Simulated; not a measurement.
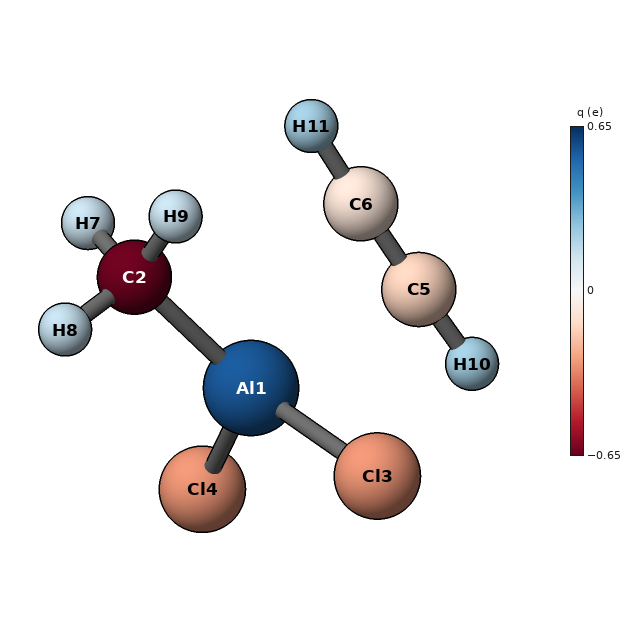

Atoms are coloured by their Mulliken charges. The geometry was computed by an optimisation with PBE0-D4/def2-TZVP. Properties computed with RKS PBE0-D4/def2-TZVP.

List the Mulliken charges.

```csv
atom,value (e)
Al1,0.55
C2,−0.63
Cl3,−0.29
Cl4,−0.29
C5,−0.14
C6,−0.09
H7,0.15
H8,0.15
H9,0.15
H10,0.22
H11,0.22
```

Mulliken values depend strongly on the basis set and can even reverse the polarity of a bond.

Time and hardware: a run of the PBE0-D4/def2-TZVP calculation behind this (11 atoms in its input) needed 20 s of wall time on 8 threads of Intel Xeon Platinum 8488C. The host was shared, and the program was a development build.
